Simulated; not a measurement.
# Geometry relaxation of MgSe

System: MgSe (Fm-3m, 2 atoms in the cell).
Method: DFT, PBEsol, PAW with the program's default frozen-core files, scalar-relativistic, no spin polarisation.

The structure was built on a prototype by a generator; it need not be a known phase. It belongs to a series of runs on one base structure; here: cell relaxed at zero pressure. Figures and captions count atoms from 1; the log counts them from 0 in places.

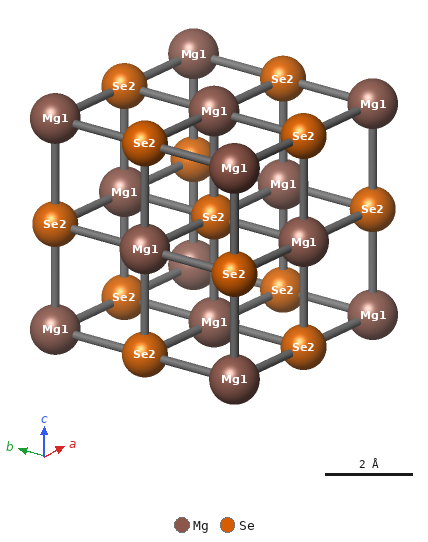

**Figure 1.** The structure as given in the input (ball-and-stick view of the cell 4 times as large as that of the calculation, set on its symmetry axes, seen at an oblique angle; atoms are numbered from 1 in the order of the input). An atom can appear more than once, as a periodic image. Near neighbours in the periodic cell (some may lie outside the picture): Mg has 6 Se at 2.62 Å; Se has 6 Mg at 2.62 Å.

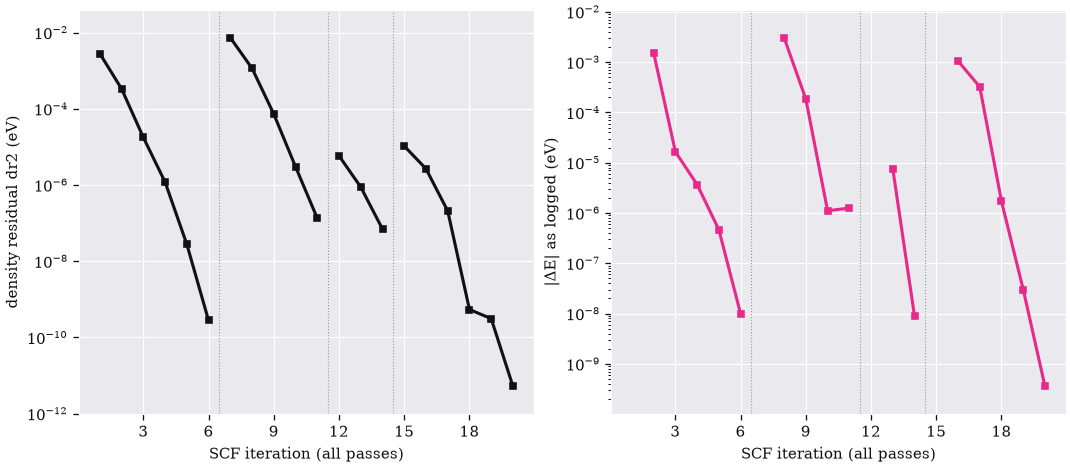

**Figure 2.** Convergence of the self-consistent field: density residual dr2 and size of the energy change against the SCF iteration. The dotted lines part the SCF passes of the relaxation: geometry steps, rejected trials and re-solves on a re-selected basis. The passes take 6, 5, 3 and 6 iterations.

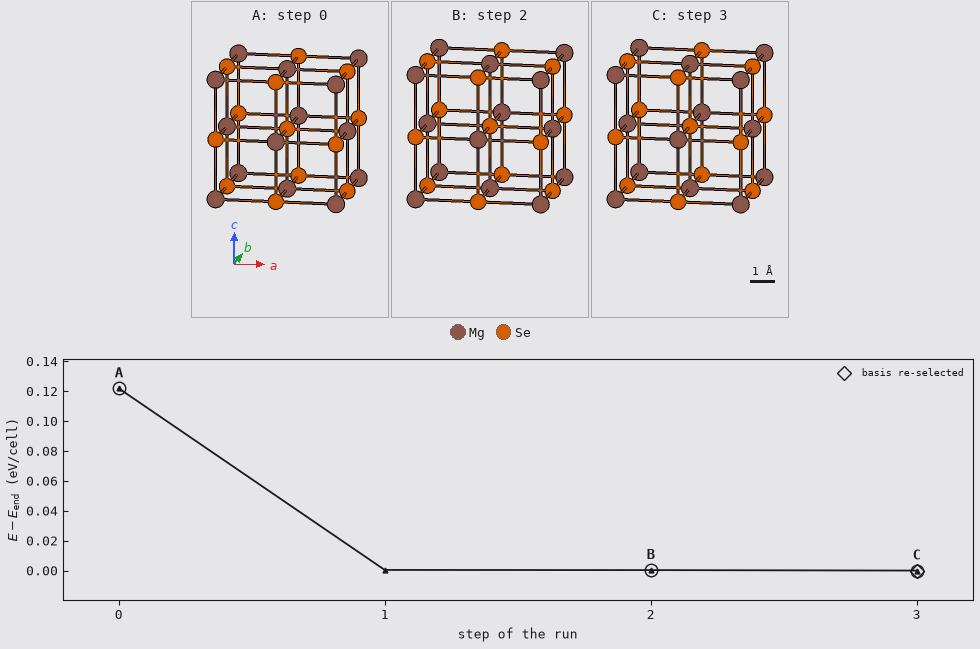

**Figure 3.** Frames of the relaxation (ball-and-stick view of the cell 4 times as large as that of the calculation, set on its symmetry axes, seen slightly off an axis) above the curves, on which the letters mark them (the first geometry is step 0 here and step 1 in the log).

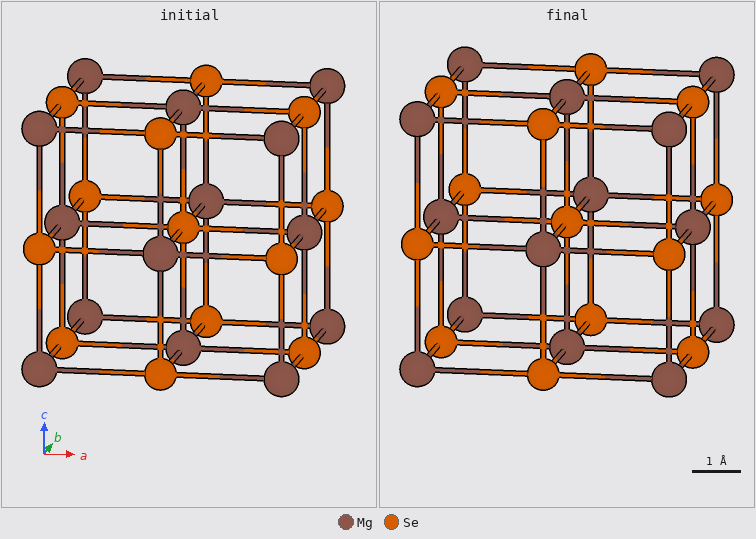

**Figure 4.** Before (left) and after (right) the relaxation, at one scale (ball-and-stick view of the cell 4 times as large as that of the calculation, set on its symmetry axes, seen slightly off an axis). Over 2 geometry steps the energy falls by 0.122 eV per cell of the calculation. All forces vanish by symmetry, so only the cell relaxes. Pressure: 9.65 GPa at the start and 0.04 GPa at the end. No atom moves by more than 0.005 Å relative to the cell. The volume changes by +12.4 %, with a = b = c 5.241 → 5.449 Å (+4.0 %). Among the contacts that change: Mg1–Se2 2.620 → 2.724 Å. The space group stays Fm-3m (No. 225). A last SCF at the same geometry on a re-selected plane-wave basis shifts the energy by −0.3 meV per cell of the calculation. (Atoms are counted from 1 in the order of the input.)

These pictures come from the run below.

**The input**
```yaml
crystal:
  lattice:
    - [0.0, 2.6204622529, 2.6204622529]
    - [2.6204622529, 0.0, 2.6204622529]
    - [2.6204622529, 2.6204622529, 0.0]
  atoms:
    - { symbol: Mg, position: [0.0, 0.0, 0.0] }
    - { symbol: Se, position: [0.5, 0.5, 0.5] }
kpoints:
  mp_grid: { grid: [13, 13, 13] }
scf:
  occupations: { method: fermi_dirac, width: 0.1 }
hamiltonian:
  xc: pbesol
  pseudopotentials: { kind: paw }
output:
  forces: true
  stress: true
relax:
  f_tol: 0.005
  max_steps: 40
  cell: {}
```

Launch command:
```bash
dft run input.yaml --threads 1 --pin off --max-ram 3584MiB --backend cpu --events-out ev --progress --plain --runs-dir out
```

**The program's output**
```
Engine: dft, aarch64-unknown-linux-gnu
Pseudopotentials: kind: paw
Pseudopotential: Mg, paw, valence charge 10, recommended cutoff 420 eV (normal), Mg.paw
Pseudopotential: Se, paw, valence charge 16, recommended cutoff 420 eV (normal), Se.paw
Functional definition: PBEsol
  exchange = pbesol_x
  correlation = pbesol_c
Crystal: 2 atoms, lattice volume = 35.988 Å³
Basis set: ecut = 420 eV, 725 PW (Γ), exchange–correlation on 50×50×50 points (8 copies of the dense FFT grid, shifted against one another)
Bands: 17, of which v1, the nominal top of the filled ones, is band 13 counted from 1 (12 counted from 0)
Symmetry: 48 space group operations
Space group: Fm-3m (ITA 225), of the structure as read, at distance tolerance 3.3e-5 Å
k-points: 84 of 2197
Non-local potential: Mg, projectors of the file, l = 0: 3, l = 1: 2, l = 2: 1
Non-local potential: Se, projectors of the file, l = 0: 2, l = 1: 2, l = 2: 3, l = 3: 1
PAW form: soft (Blöchl's): semilocal exchange-correlation on the pseudo side does not see the compensation charge
PAW frozen core: Mg, regenerated for the run's functional, and the local potential with it (the file was generated under x = pbe(κ = 0.804, μ = 0.2195149727645171), c = pbe(β = 0.06672455060314922))
PAW frozen core: Se, regenerated for the run's functional, and the local potential with it (the file was generated under x = pbe(κ = 0.804, μ = 0.2195149727645171), c = pbe(β = 0.06672455060314922))
PAW one-centre angular grid: Mg, 110 points (default); XC on 64 Gauss nodes
PAW one-centre angular grid: Se, 590 points (default); XC on 64 Gauss nodes
Initial density: superposition of atomic densities (neutral atoms: chi_scale 0, normalization atom), corrected by the library's trained network
Initial wavefunctions: pseudopotential atomic-orbital guess
Functional: x = pbesol(κ = 0.804, μ = 0.12345679012345678), c = pbesol(β = 0.046)
SCF iter   1: F=—  HF=-7338.664095 eV  |F-HF|=—  |Δ(HF+E_count)|=         —  Δρ=2.81e-3  dr2=2.80e-3  ethr=1.77e-3  ⟨swp⟩=5.3  Hψ=6965  notcnv=0
preconditioner: auto → none  [insulator: Δε(μ)=1.992 eV  Ē_g=11.933 eV  σ=0.100 eV  W_gap=1.00  n_scr=14 (ndim 8)  ℏωp=17.5 eV  f_vac=0.000  D(μ)=0.00/eV (n_scr^D=0)  ε∞_Penn≈3.2]
SCF iter   2: F=—  HF=-7338.662553 eV  |F-HF|=—  |Δ(HF+E_count)|=   1.54e-3  Δρ=1.23e-3  dr2=3.32e-4  ethr=1.08e-5  ⟨swp⟩=3.0  Hψ=2948  notcnv=0
SCF iter   3: F=—  HF=-7338.662536 eV  |F-HF|=—  |Δ(HF+E_count)|=   1.65e-5  Δρ=3.04e-4  dr2=1.77e-5  ethr=1.28e-6  ⟨swp⟩=2.0  Hψ=2184  notcnv=0
SCF iter   4: F=—  HF=-7338.662540 eV  |F-HF|=—  |Δ(HF+E_count)|=   3.68e-6  Δρ=8.61e-5  dr2=1.19e-6  ethr=6.81e-8  ⟨swp⟩=2.0  Hψ=1662  notcnv=0
iter 5 did not close the SCF: its close was put off for the readings that it lacked (scf_convergence_deferred on its scf_iter line)
SCF iter   5: F=-7338.662540 eV  HF=-7338.662540 eV  |F-HF|=2.03e-8  |Δ(HF+E_count)|=   4.66e-7  Δρ=6.92e-6  dr2=2.78e-8  ethr=4.58e-9  ⟨swp⟩=2.0  Hψ=1637  notcnv=0
SCF iter   6: F=-7338.662540 eV  HF=-7338.662540 eV  |F-HF|=1.37e-10  |Δ(HF+E_count)|=   9.92e-9  Δρ=1.27e-6  dr2=2.78e-10  ethr=1.07e-10  ⟨swp⟩=2.1  Hψ=4536  notcnv=0
SCF 1 converged in 6 iterations: F = -7338.662540 eV  dr2 = 2.78e-10
  greatest PAW one-centre occupation: 1.000 electrons in one spin orbital (limit 2), on the Mg atom at site 0 (counted from 0), in its partial waves of l = 0
relax step   1: F+E_penalty+E_count = -7338.66254037 eV  Δ(F+E_penalty+E_count) = +0.000e0 eV  max|allowed force component| = 8.447e-30 eV/Å  Δτ_max = 0.0000 Å  P = +9.650 GPa  Ω = 35.988 Å³  (6 SCF iters, dr2 threshold 1.00e-7 eV, accepted)
Crystal: 2 atoms, lattice volume = 40.310 Å³
Basis set: ecut = 420 eV, 749 PW (Γ), exchange–correlation on 50×50×50 points (8 copies of the dense FFT grid, shifted against one another)
Initial density: handed on by an earlier stage of this run
Initial wavefunctions: those handed on with the density
iter 1 solved again at ethr=2.82e-5 eV; its pass at ethr=3.10e-3 eV (dr2=7.33e-3 eV) is discarded
SCF iter   1: F=—  HF=-7338.787261 eV  |F-HF|=—  |Δ(HF+E_count)|=         —  Δρ=3.78e-3  dr2=7.34e-3  ethr=2.82e-5  ⟨swp⟩=1.9  Hψ=9923  notcnv=0
preconditioner: auto → none  [insulator: Δε(μ)=1.914 eV  Ē_g=11.291 eV  σ=0.100 eV  W_gap=1.00  n_scr=14 (ndim 8)  ℏωp=16.5 eV  f_vac=0.000  D(μ)=0.00/eV (n_scr^D=0)  ε∞_Penn≈3.1]
SCF iter   2: F=—  HF=-7338.784201 eV  |F-HF|=—  |Δ(HF+E_count)|=   3.06e-3  Δρ=1.82e-3  dr2=1.15e-3  ethr=2.82e-5  ⟨swp⟩=2.0  Hψ=2336  notcnv=0
SCF iter   3: F=—  HF=-7338.784016 eV  |F-HF|=—  |Δ(HF+E_count)|=   1.85e-4  Δρ=5.12e-4  dr2=7.26e-5  ethr=4.42e-6  ⟨swp⟩=2.7  Hψ=2208  notcnv=0
SCF iter   4: F=—  HF=-7338.784017 eV  |F-HF|=—  |Δ(HF+E_count)|=   1.11e-6  Δρ=7.73e-5  dr2=3.01e-6  ethr=2.79e-7  ⟨swp⟩=2.0  Hψ=2440  notcnv=0
SCF iter   5: F=-7338.784016 eV  HF=-7338.784016 eV  |F-HF|=6.46e-8  |Δ(HF+E_count)|=   1.25e-6  Δρ=2.56e-5  dr2=1.34e-7  ethr=7.69e-10  ⟨swp⟩=3.8  Hψ=6471  notcnv=0
SCF 2 converged in 5 iterations: F = -7338.784016 eV  dr2 = 1.34e-7
relax step   2: F+E_penalty+E_count = -7338.78401594 eV  Δ(F+E_penalty+E_count) = -1.215e-1 eV  max|allowed force component| = 2.866e-29 eV/Å  Δτ_max = 0.0000 Å  P = +0.247 GPa  Ω = 40.310 Å³  energy of the carried Pulay correction = -3.606e-4 eV  (5 SCF iters, dr2 threshold 2.00e-7 eV, accepted)
Crystal: 2 atoms, lattice volume = 40.438 Å³
iter 1 solved again at ethr=2.12e-8 eV; its pass at ethr=3.10e-3 eV (dr2=5.52e-6 eV) is discarded
SCF iter   1: F=—  HF=-7338.784112 eV  |F-HF|=—  |Δ(HF+E_count)|=         —  Δρ=1.13e-4  dr2=5.82e-6  ethr=2.12e-8  ⟨swp⟩=3.5  Hψ=9268  notcnv=0
preconditioner: auto → none  [insulator: Δε(μ)=1.841 eV  Ē_g=11.242 eV  σ=0.100 eV  W_gap=1.00  n_scr=14 (ndim 8)  ℏωp=16.5 eV  f_vac=0.000  D(μ)=0.00/eV (n_scr^D=0)  ε∞_Penn≈3.2]
SCF iter   2: F=—  HF=-7338.784120 eV  |F-HF|=—  |Δ(HF+E_count)|=   7.59e-6  Δρ=5.23e-5  dr2=8.81e-7  ethr=2.12e-8  ⟨swp⟩=2.0  Hψ=2016  notcnv=0
SCF iter   3: F=-7338.784120 eV  HF=-7338.784120 eV  |F-HF|=8.53e-10  |Δ(HF+E_count)|=   8.89e-9  Δρ=1.68e-5  dr2=6.96e-8  ethr=5.86e-10  ⟨swp⟩=5.0  Hψ=5363  notcnv=0
SCF 3 converged in 3 iterations: F = -7338.784120 eV  dr2 = 6.96e-8
relax step   3: F+E_penalty+E_count = -7338.78412008 eV  Δ(F+E_penalty+E_count) = -1.041e-4 eV  max|allowed force component| = 4.339e-30 eV/Å  Δτ_max = 0.0000 Å  P = +0.041 GPa  Ω = 40.438 Å³  energy of the carried Pulay correction = -3.706e-4 eV  (3 SCF iters, dr2 threshold 1.52e-7 eV, accepted)
Basis set: ecut = 420 eV, 749 PW (Γ), exchange–correlation on 54×54×54 points (8 copies of the dense FFT grid, shifted against one another)
Initial wavefunctions: pseudopotential atomic-orbital guess (no wavefunctions were taken with the density)
iter 1 solved again at ethr=3.93e-7 eV; its pass at ethr=3.10e-3 eV (dr2=1.02e-4 eV) is discarded
SCF iter   1: F=—  HF=-7338.783067 eV  |F-HF|=—  |Δ(HF+E_count)|=         —  Δρ=1.07e-3  dr2=1.05e-5  ethr=3.93e-7  ⟨swp⟩=2.9  Hψ=10071  notcnv=0
preconditioner: auto → none  [insulator: Δε(μ)=1.840 eV  Ē_g=11.242 eV  σ=0.100 eV  W_gap=1.00  n_scr=14 (ndim 8)  ℏωp=16.5 eV  f_vac=0.000  D(μ)=0.00/eV (n_scr^D=0)  ε∞_Penn≈3.2]
SCF iter   2: F=—  HF=-7338.784114 eV  |F-HF|=—  |Δ(HF+E_count)|=   1.05e-3  Δρ=5.37e-4  dr2=2.66e-6  ethr=4.03e-8  ⟨swp⟩=2.0  Hψ=1636  notcnv=0
SCF iter   3: F=—  HF=-7338.784437 eV  |F-HF|=—  |Δ(HF+E_count)|=   3.23e-4  Δρ=4.41e-5  dr2=2.08e-7  ethr=1.02e-8  ⟨swp⟩=2.0  Hψ=1712  notcnv=0
SCF iter   4: F=—  HF=-7338.784439 eV  |F-HF|=—  |Δ(HF+E_count)|=   1.71e-6  Δρ=5.42e-6  dr2=5.40e-10  ethr=8.00e-10  ⟨swp⟩=2.0  Hψ=1771  notcnv=0
SCF iter   5: F=—  HF=-7338.784439 eV  |F-HF|=—  |Δ(HF+E_count)|=   3.01e-8  Δρ=1.04e-6  dr2=3.11e-10  ethr=2.08e-12  ⟨swp⟩=2.0  Hψ=2438  notcnv=0
SCF iter   6: F=-7338.784439 eV  HF=-7338.784439 eV  |F-HF|=5.46e-12  |Δ(HF+E_count)|=  3.59e-10  Δρ=1.30e-7  dr2=5.22e-12  ethr=1.00e-12  ⟨swp⟩=4.0  Hψ=6511  notcnv=0
SCF 4 converged in 6 iterations: F = -7338.784439 eV  dr2 = 5.22e-12
relax step   4: F+E_penalty+E_count = -7338.78443912 eV  Δ(F+E_penalty+E_count) = -3.190e-4 eV  max|allowed force component| = 4.224e-30 eV/Å  Δτ_max = 0.0000 Å  P = +0.038 GPa  Ω = 40.438 Å³  stress off target by 3.83e-2 GPa  SCF on the basis re-selected at this cell (its energy is not comparable with the rows above)  (6 SCF iters)
basis re-selected at this cell: Δ(F+E_penalty+E_count) = -3.190e-4 eV, ΔP = -0.002 GPa vs the last step (what re-selecting the basis moved, of the pressure what is left beyond the Pulay correction that the steps carried, after the strain that the cell walked since its last selection, with what the two solves' SCF thresholds leave and, on support functions, any second-order correction that the steps lacked; it is no measure of the basis error at this ecutwfc). The dense FFT grid was sized anew with the basis: this SCF ran on 27×27×27 points, the steps before it on 25×25×25, so part of this shift can come from that change (see relax.cell in the input reference). This SCF's stress stands 3.83e-2 GPa from its target on what of the cell is left free (relax.cell.stress_tol is 5.00e-2 GPa) and its largest allowed force component is 4.22e-30 eV/Å (relax.f_tol is 5.00e-3 eV/Å): within both
SCF converged after 6 iterations
Free energy (F): -7338.784439 eV
Harris-Foulkes:  -7338.784439 eV  (|F-HF|=5.46e-12)
Internal energy: -7338.784434 eV  (E = F + TS)
E sigma→0 (E₀):  -7338.784437 eV
Entropy (-TS):   -0.000005 eV (-0.002 meV/atom)
Fermi energy:    8.702512 eV
--- Per-component energies (eV) ---
  E_band       = -701.204755
  E_kinetic    = 196.944357
  E_local      = -3823.582749  (includes V_loc(G=0)·N_el)
  E_nonlocal   = -497.753501
  E_hartree    = 1684.497844
  E_xc         = -133.568760
  E_vxc        = -137.369748  (∫ρ·V_xc dr)
  E_paw        = -2148.757356  (= ΣΔE_a)
  E_vpaw       = 191.561740  (= ΣTr[D̂ρ^β])
  E_aug_tail   = -0.000610  (compensation charges beyond the density's cutoff)
  E_ewald      = -2617.630973
  E_core_change = 1.067313  (= ΣΔE_core)
  E_smearing   = -0.000005  (= −TS)
  E_closure    = 0.000000  (closes the sum)
  Σ components = -7338.784439   (vs F -7338.784439, Δ=0.00e0)
--- Forces (eV/Å), atoms counted from 1 ---
  atom   1  Mg    -0.00000000     0.00000000     0.00000000
  atom   2  Se     0.00000000    -0.00000000    -0.00000000
  max |Σ_I F_I| component: 6.28e-30 eV/Å
--- Stress (GPa, compression-positive) ---
        0.038275      -0.000000       0.000000
       -0.000000       0.038275      -0.000000
       -0.000000      -0.000000       0.038275
  P = ⅓ Tr σ = 0.0383 GPa (0.383 kbar)
--- Relaxed structure (3 steps of the walk, 3 accepted, 1 SCFs on fresh bases) ---
  F+E_penalty+E_count = -7338.78443912 eV   max|allowed force component| = 4.224e-30 eV/Å   (the final SCF, on the basis selected at the relaxed cell)
  cell:  # Å, volume = 40.4375 Å³
    - [1.1305356697987092e-33, 2.7242785640260583, 2.7242785640260583]
    - [2.7242785640260583, -4.1399897767276605e-35, 2.7242785640260583]
    - [2.7242785640260583, 2.7242785640260583, -7.643058049343384e-34]
  atoms:
    - { symbol: Mg, position: [1.6842789668188452e-35, 7.655813485456946e-36, -3.8279067427626634e-35] }
    - { symbol: Se, position: [0.5, 0.5, 0.5] }
```

**Trajectory as extended XYZ (Å, eV, eV/Å), 4 frames, from step=1 to step=4**
```
2
Lattice="0.0000 2.6205 2.6205 2.6205 0.0000 2.6205 2.6205 2.6205 0.0000" Properties=species:S:1:pos:R:3:forces:R:3 step=1 energy=-7338.66254 pressure_GPa=9.65
Mg    0.0000    0.0000    0.0000    0.0000   0.0000   0.0000
Se    2.6205    2.6205    2.6205    0.0000   0.0000   0.0000
2
Lattice="0.0000 2.7214 2.7214 2.7214 0.0000 2.7214 2.7214 2.7214 0.0000" Properties=species:S:1:pos:R:3:forces:R:3 step=2 energy=-7338.78402 pressure_GPa=0.25
Mg    0.0000    0.0000    0.0000    0.0000   0.0000   0.0000
Se    2.7214    2.7214    2.7214    0.0000   0.0000   0.0000
2
Lattice="0.0000 2.7243 2.7243 2.7243 0.0000 2.7243 2.7243 2.7243 0.0000" Properties=species:S:1:pos:R:3:forces:R:3 step=3 energy=-7338.78412 pressure_GPa=0.04
Mg    0.0000    0.0000    0.0000    0.0000   0.0000   0.0000
Se    2.7243    2.7243    2.7243    0.0000   0.0000   0.0000
2
Lattice="0.0000 2.7243 2.7243 2.7243 0.0000 2.7243 2.7243 2.7243 0.0000" Properties=species:S:1:pos:R:3:forces:R:3 step=4 energy=-7338.78444 pressure_GPa=0.04
Mg    0.0000    0.0000    0.0000    0.0000   0.0000   0.0000
Se    2.7243    2.7243    2.7243    0.0000   0.0000   0.0000
```

**Key numbers**

```json
{"quantity": "outcome", "value": "converged"}
{"quantity": "space group (tolerance 0.01 Å)", "value": "Fm-3m (225)"}
{"quantity": "electrons treated", "value": "26"}
{"quantity": "free energy", "value": "−7338.7844 eV"}
{"quantity": "Fermi energy", "value": "8.703 eV"}
{"quantity": "pressure", "value": "0.04 GPa"}
{"quantity": "final volume", "value": "40.44 Å³"}
{"quantity": "largest force (length of the vector) at the end", "value": "under 0.001 eV/Å"}
{"quantity": "final cell", "value": "a = 3.853 Å, b = 3.853 Å, c = 3.853 Å, α = 60.00°, β = 60.00°, γ = 60.00°"}
{"quantity": "hardware", "value": "1 thread of Arm Neoverse V2, 112 GiB of memory available, shared host"}
{"quantity": "wall time", "value": "9.1 s"}
{"quantity": "peak memory", "value": "0.34 GiB"}
```
